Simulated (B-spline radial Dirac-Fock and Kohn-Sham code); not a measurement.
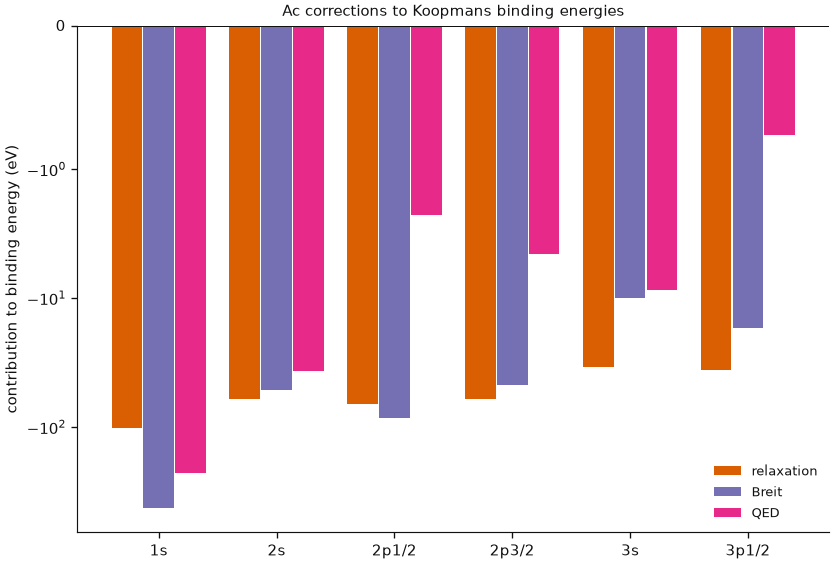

Bars give the relaxation, Breit and QED contributions (eV) to the binding energies of the deepest subshells, counted from the Koopmans value, on an axis that is logarithmic beyond ±1 eV. The figure is for neutral actinium, configuration [Rn] 7s2 7p1, which is not the ground configuration. Level of theory: Dirac–Fock ΔSCF (average of configuration, Fermi nucleus, Breit and QED terms, no correlation); calculated with a radial B-spline solver. Open shells are averaged over j.

Question: How does the QED term of 2p1/2 compare with that of 1s?

Answer: −2.3 eV against −228 eV; the QED terms are weighted to the region near the nucleus, where s electrons have the most density.

Question: Which correction is largest for 1s?

Answer: Breit, −428 eV.

Question: For which subshell is the relaxation energy largest in size?

Answer: 1s, −102 eV.
